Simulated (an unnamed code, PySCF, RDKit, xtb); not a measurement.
# Solving SnGeNH5O, step by step, part 3 of 3

Only the formula SnGeNH5O is given. Aim: find the structure of lowest free energy at 298.15 K, then its properties.

xtb, the unnamed code and PySCF; isolated molecules. The steps go on from the part before.

**14. Density, orbitals and dipole (PBE0/def2-TZVPD)**

Input file input.yaml:

```yaml
crystal:
  periodic: [false, false, false]
  atoms:
    - {symbol: Ge, position_ang: [-1.326659, 1.703507, 0.230594]}
    - {symbol: "N", position_ang: [-1.297534, 1.347762, -1.662170]}
    - {symbol: O, position_ang: [-0.175610, 0.473620, 0.644877]}
    - {symbol: Sn, position_ang: [0.682436, -0.010965, -1.220797]}
    - {symbol: H, position_ang: [-1.143181, 2.157418, -2.262744]}
    - {symbol: H, position_ang: [-2.109378, 0.843359, -2.018306]}
    - {symbol: H, position_ang: [-2.747729, 1.458121, 0.773240]}
    - {symbol: H, position_ang: [1.509887, 1.583506, -1.394464]}
    - {symbol: H, position_ang: [-0.861075, 3.162927, 0.390045]}
basis:
  gaussian:
    orbitals: def2-TZVPD
magnetization:
  spin_polarized: false
  initial_magnetization: 0
hamiltonian:
  xc: pbe0
output: {forces: true, orbitals: {seedname: orbitals}}
```

The run is started by

```bash
$ dft run input.yaml --threads 2 --pin off --max-ram 4350MiB --events-out events.jsonl --progress --plain --runs-dir runs
```

What it wrote (excerpt; [...] marks lines left out):

```text
Warning: RAYON_NUM_THREADS=2 ignored (pool sized by the plan → 2); use --threads N
Functional definition: PBE0
  name "PBE0"
[...]
1532 factors; their error is unknown
[...]
mean field -65960.21573265 eV, -2423.9932187348 hartree, gradient 5.5e-5 eV, S^2 0.000000; 0 other end points of the search recorded, 0 dependent functions left out
[...]
reference -65960.21577223 eV, -2423.9932201893 hartree; 37, 37 occupied and 195, 195 virtual orbitals, 1532 factors
[...]
Atom 4 at    -1.143181     2.157418    -2.262744 Å, force    -0.033970    -0.223558     0.181034 eV/Å
Atom 5 at    -2.109378     0.843359    -2.018306 Å, force     0.226782     0.138578     0.106115 eV/Å
Atom 6 at    -2.747729     1.458121     0.773240 Å, force     0.019638     0.003623     0.018782 eV/Å
Atom 7 at     1.509887     1.583506    -1.394464 Å, force    -0.041355    -0.077015     0.014842 eV/Å
Atom 8 at    -0.861075     3.162927     0.390045 Å, force     0.004027    -0.018428     0.024884 eV/Å
Dipole moment:    -0.554951     0.276473    -0.472620 e Å
```

Wall time 8.7 s (2 threads of Intel Xeon Platinum 8375C at 2.90GHz (Ice Lake), shared host); peak memory 0.79 GiB.

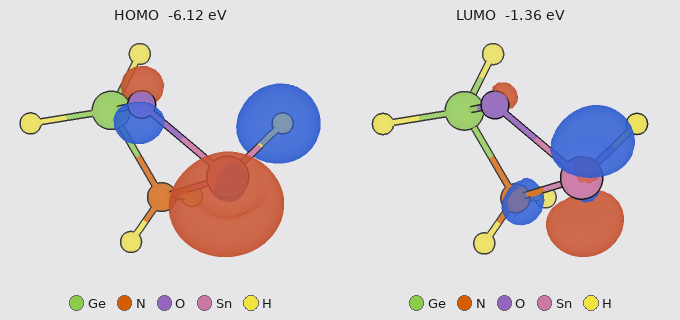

Frontier orbitals of this run, surfaces at ±0.2 Å^-3/2.

**15. Frequencies after a tight-binding relaxation (GFN2-xTB)**

Input file start.xyz:

```xyz
9
c993a
Ge    -1.326659     1.703507     0.230594
N     -1.297534     1.347762    -1.662170
O     -0.175610     0.473620     0.644877
Sn     0.682436    -0.010965    -1.220797
H     -1.143181     2.157418    -2.262744
H     -2.109378     0.843359    -2.018306
H     -2.747729     1.458121     0.773240
H      1.509887     1.583506    -1.394464
H     -0.861075     3.162927     0.390045
```

The run is started by

```bash
$ xtb start.xyz --gfn 2 --ohess tight
```

What it wrote (excerpt; [...] marks lines left out):

```text
[...]
         ::                     SUMMARY                     ::
         :::::::::::::::::::::::::::::::::::::::::::::::::::::
         :: total energy             -13.617851238145 Eh    ::
         :: gradient norm              0.000155682910 Eh/a0 ::
         :: HOMO-LUMO gap              3.813232958898 eV    ::
         ::.................................................::
         :: SCC energy               -13.678195061467 Eh    ::
         :: -> isotropic ES            0.041134089541 Eh    ::
         :: -> anisotropic ES          0.000402527851 Eh    ::
         :: -> anisotropic XC         -0.000453209473 Eh    ::
         :: -> dispersion             -0.006447612485 Eh    ::
         :: repulsion energy           0.060343823322 Eh    ::
         :: add. restraining           0.000000000000 Eh    ::
         :: total charge               0.000000000000 e     ::
         :::::::::::::::::::::::::::::::::::::::::::::::::::::
[...]
          | TOTAL ENERGY              -13.617851238131 Eh   |
          | TOTAL ENTHALPY            -13.562622288081 Eh   |
          | TOTAL FREE ENERGY         -13.603429927189 Eh   |
          | GRADIENT NORM               0.000155784766 Eh/α |
[...]
```

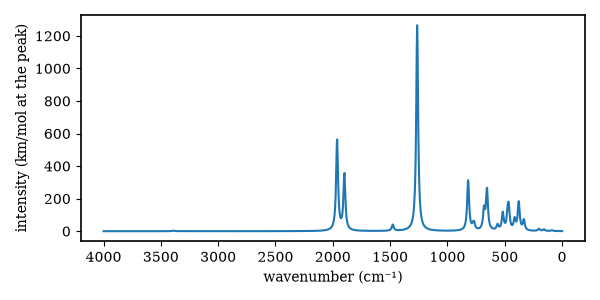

Harmonic infrared spectrum, unscaled, lines broadened by 10 cm⁻¹.

**16. Electronic excitations (TD-B3LYP/def2-SVPD)**

An in-house driver calls PySCF's response routines at TD-B3LYP/def2-SVPD; it has no typed input.

What it wrote:

```text
coarse grid: 38104 points
cycle   1  E = -2419.5306456706  dE = -1.908e+01  |g| = 3.503e+00  |ddm| = 1.456e+01
cycle   2  E = -2330.9456070292  dE =  8.859e+01  |g| = 1.042e+01  |ddm| = 9.648e+01
cycle   3  E = -2423.9674524996  dE = -9.302e+01  |g| = 6.893e-01  |ddm| = 9.846e+01
cycle   4  E = -2423.9576947324  dE =  9.758e-03  |g| = 6.978e-01  |ddm| = 2.558e+00
cycle   5  E = -2424.0816074384  dE = -1.239e-01  |g| = 2.536e-01  |ddm| = 8.924e-01
cycle   6  E = -2424.0953649016  dE = -1.376e-02  |g| = 1.166e-01  |ddm| = 3.520e-01
cycle   7  E = -2424.0983971775  dE = -3.032e-03  |g| = 5.150e-02  |ddm| = 2.165e-01
cycle   8  E = -2424.0987777905  dE = -3.806e-04  |g| = 2.420e-02  |ddm| = 7.359e-02
cycle   9  E = -2424.0989053125  dE = -1.275e-04  |g| = 3.965e-03  |ddm| = 2.627e-02
cycle  10  E = -2424.0989084346  dE = -3.122e-06  |g| = 7.719e-04  |ddm| = 5.433e-03
final grid: 76144 points
cycle  11  E = -2424.0988861283  dE = -7.098e-08  |g| = 8.529e-04  |ddm| = 8.397e-03
cycle  12  E = -2424.0988858471  dE =  2.812e-07  |g| = 1.437e-03  |ddm| = 3.197e-03
cycle  13  E = -2424.0988863005  dE = -4.534e-07  |g| = 3.745e-04  |ddm| = 1.783e-03
cycle  14  E = -2424.0988863309  dE = -3.038e-08  |g| = 4.073e-05  |ddm| = 3.966e-04
cycle  15  E = -2424.0988863312  dE = -3.511e-10  |g| = 8.975e-06  |ddm| = 4.877e-05
converged SCF energy = -2424.0988863312

Static polarisability (au): isotropic 86.336, principal 74.251 82.727 102.031

Singlet excitations
state   eV       nm        f      main configurations
  1   3.6343    341.2   0.01950   H->L 0.98
  2   4.8098    257.8   0.04189   H->L+1 0.94
  3   5.0746    244.3   0.04650   H->L+2 0.59, H-1->L 0.36
  4   5.1542    240.5   0.05670   H-1->L 0.59, H->L+2 0.36
  5   5.5475    223.5   0.01074   H->L+3 0.85, H->L+4 0.10
  6   5.5967    221.5   0.00463   H-2->L 0.93
  7   5.6810    218.2   0.07878   H->L+4 0.82, H->L+3 0.10
  8   6.0386    205.3   0.02780   H-3->L 0.91

Triplet excitations (Tamm-Dancoff, eV): 2.9189 4.1056 4.7674
```

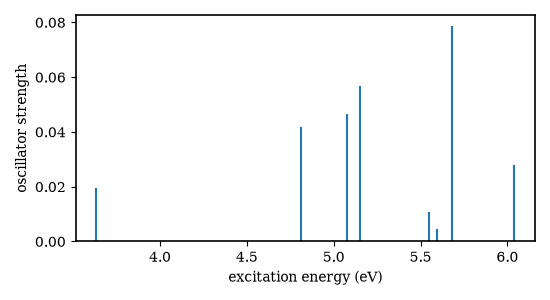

Vertical excitations as sticks.

The roots found:

| excited state | energy (eV) | strength |
| --- | --- | --- |
| 1 | 3.634 | 0.0195 |
| 2 | 4.810 | 0.0419 |
| 3 | 5.075 | 0.0465 |
| 4 | 5.154 | 0.0567 |
| 5 | 5.548 | 0.0107 |
| 6 | 5.597 | 0.0046 |
| 7 | 5.681 | 0.0788 |
| 8 | 6.039 | 0.0278 |

**17. The cation at the same geometry (PBE0/def2-TZVPD)**

input.yaml: that of step 14 with these lines changed.

```diff
@@ -15,7 +15,7 @@
     orbitals: def2-TZVPD
+total_charge: 1
 magnetization:
-  spin_polarized: false
-  initial_magnetization: 0
+  spin_polarized: true
+  initial_magnetization: 1
 hamiltonian:
   xc: pbe0
-output: {forces: true, orbitals: {seedname: orbitals}}
```

The run is started by

```bash
$ dft run input.yaml --threads 2 --pin off --max-ram 4350MiB --events-out events.jsonl --progress --plain --runs-dir runs
```

What it wrote (excerpt; [...] marks lines left out):

```text
Warning: RAYON_NUM_THREADS=2 ignored (pool sized by the plan → 2); use --threads N
[... 2 set-up lines as earlier in the session ...]
[...]
1532 factors; their error is unknown
[...]
mean field -65952.13370712 eV, -2423.6962097747 hartree, gradient 2.9e-5 eV, S^2 0.762202; 2 other end points of the search recorded, 0 dependent functions left out
reference -65952.13374835 eV, -2423.6962112899 hartree; 37, 36 occupied and 195, 196 virtual orbitals, 1532 factors
Total energy: -65952.13374835 eV, -2423.6962112899 hartree
```

Wall time 19 s (2 threads of Intel Xeon Platinum 8375C at 2.90GHz (Ice Lake), shared host); peak memory 0.97 GiB.

Difference from the parent: 8.08 eV.

**18. The anion at the same geometry (PBE0/def2-TZVPD)**

Input file input.yaml:

```yaml
crystal:
  periodic: [false, false, false]
  atoms:
    - symbol: Ge
      position_ang: [-1.326659, 1.703507, 0.230594]
    - symbol: "N"
      position_ang: [-1.297534, 1.347762, -1.662170]
    - symbol: O
      position_ang: [-0.175610, 0.473620, 0.644877]
    - symbol: Sn
      position_ang: [0.682436, -0.010965, -1.220797]
    - symbol: H
      position_ang: [-1.143181, 2.157418, -2.262744]
    - symbol: H
      position_ang: [-2.109378, 0.843359, -2.018306]
    - symbol: H
      position_ang: [-2.747729, 1.458121, 0.773240]
    - symbol: H
      position_ang: [1.509887, 1.583506, -1.394464]
    - symbol: H
      position_ang: [-0.861075, 3.162927, 0.390045]
basis:
  gaussian: {orbitals: def2-TZVPD}
magnetization: {spin_polarized: true, initial_magnetization: 1}
hamiltonian: {xc: pbe0}
total_charge: -1
scf: {lower_state_search: "off"}
```

The run is started by

```bash
$ dft run input.yaml --threads 2 --pin off --max-ram 4350MiB --events-out events.jsonl --progress --plain --runs-dir runs
```

What it wrote (excerpt; [...] marks lines left out):

```text
Warning: RAYON_NUM_THREADS=2 ignored (pool sized by the plan → 2); use --threads N
[... 2 set-up lines as earlier in the session ...]
[...]
1532 factors; their error is unknown
[...]
mean field -65960.17280227 eV, -2423.9916410725 hartree, gradient 4.2e-6 eV, S^2 0.753864; 0 other end points of the search recorded, 0 dependent functions left out
reference -65960.17283993 eV, -2423.9916424565 hartree; 38, 37 occupied and 194, 195 virtual orbitals, 1532 factors
Total energy: -65960.17283993 eV, -2423.9916424565 hartree
Checks for a lower state left out: stability, starts, cluster_reference, orbital_swaps, neighbouring_geometries, increment
```

It took 11 s on 2 threads of Intel Xeon Platinum 8375C at 2.90GHz (Ice Lake), shared host; peak memory 0.87 GiB.

Parent less the species with the added electron: -0.04 eV. The extra electron isn't bound at this geometry, so the number measures the basis, not the molecule.

**19. The triplet at the same geometry (PBE0/def2-TZVPD)**

Input file input.yaml:

```yaml
crystal:
  periodic: [false, false, false]
  atoms:
    - {symbol: Ge, position_ang: [-1.326659, 1.703507, 0.230594]}
    - {symbol: N, position_ang: [-1.297534, 1.347762, -1.662170]}
    - {symbol: O, position_ang: [-0.175610, 0.473620, 0.644877]}
    - {symbol: Sn, position_ang: [0.682436, -0.010965, -1.220797]}
    - {symbol: H, position_ang: [-1.143181, 2.157418, -2.262744]}
    - {symbol: H, position_ang: [-2.109378, 0.843359, -2.018306]}
    - {symbol: H, position_ang: [-2.747729, 1.458121, 0.773240]}
    - {symbol: H, position_ang: [1.509887, 1.583506, -1.394464]}
    - {symbol: H, position_ang: [-0.861075, 3.162927, 0.390045]}
basis:
  gaussian: {orbitals: def2-TZVPD}
magnetization: {spin_polarized: true, initial_magnetization: 2}
hamiltonian: {xc: pbe0}
```

The run is started by

```bash
$ dft run input.yaml --threads 2 --pin off --max-ram 4350MiB --events-out events.jsonl --progress --plain --runs-dir runs
```

What it wrote (excerpt; [...] marks lines left out):

```text
Warning: RAYON_NUM_THREADS=2 ignored (pool sized by the plan → 2); use --threads N
[... 2 set-up lines as earlier in the session ...]
[...]
1532 factors; their error is unknown
[...]
mean field -65957.32512255 eV, -2423.8869907729 hartree, gradient 3.1e-5 eV, S^2 2.006822; 2 other end points of the search recorded, 0 dependent functions left out
reference -65957.32516542 eV, -2423.8869923483 hartree; 38, 36 occupied and 194, 196 virtual orbitals, 1532 factors
Total energy: -65957.32516542 eV, -2423.8869923483 hartree
```

It took 16 s on 2 threads of Intel Xeon Platinum 8375C at 2.90GHz (Ice Lake), shared host; peak memory 0.98 GiB.

It lies 2.89 eV above the singlet.

**20. Outcome**

The summary covers parts 1 to 3.

| quantity | value |
| --- | --- |
| lowest structure found | [NH2]1[GeH2][O][SnH]1 ‡, singlet, C1 |
| next finalist | [OH][Sn]1[NH2][GeH2]1 ‡, singlet, 4.6 kcal/mol higher in G |
| share at equilibrium, among the finalists | 99.9 % |
| funnel | 90 starts, 81 minima at GFN2-xTB, 18 screening runs, 5 rescued, 6 relaxed, 3 ranked |
| harmonic wavenumbers, lowest and highest (PBE0-D3(BJ)/def2-SVP) | 92 and 3637 cm⁻¹ |
| rotational constants, same geometry | 0.2309, 0.03781, 0.03367 cm⁻¹ |
| dipole moment (PBE0/def2-TZVPD) | 3.74 D |
| HOMO energy (PBE0/def2-TZVPD) | -6.12 eV |
| LUMO energy (PBE0/def2-TZVPD) | -1.36 eV |
| HOMO–LUMO gap (PBE0/def2-TZVPD) | 4.76 eV |
| lowest excitation (TD-B3LYP/def2-SVPD) | 3.63 eV (f = 0.019) |
| strongest of the states computed, same level | 5.68 eV (f = 0.079) |
| lowest triplet excitation, same level, Tamm-Dancoff | 2.92 eV |
| vertical ionisation energy | 8.08 eV |
| vertical electron affinity | -0.04 eV (unbound: the value depends on the basis) |
| vertical triplet less singlet | +2.89 eV |

In words: `[NH2]1[GeH2][O][SnH]1` ‡ comes out lowest. Among the finalists first place is clear (4.6 kcal/mol); structures outside the list aren't covered. PBE0-D3(BJ)/def2-SVP, HF/def2-SVP and MP2/def2-SVP already put its bonding pattern lowest among the structures in one piece. Spin-orbit coupling, which matters for elements this heavy, is left out. The search is not exhaustive (a finite list of starts, one conformer a finalist), so a lower isomer can't be ruled out. Patterns outside the rules of the enumeration were met only by chance. The lowest isomer need not be the one that is made and kept in a bottle, which depends on barriers.

‡ marks the bonded skeleton alone, with all bonds drawn single: no Lewis structure was assigned that passes a check against the bond lengths.
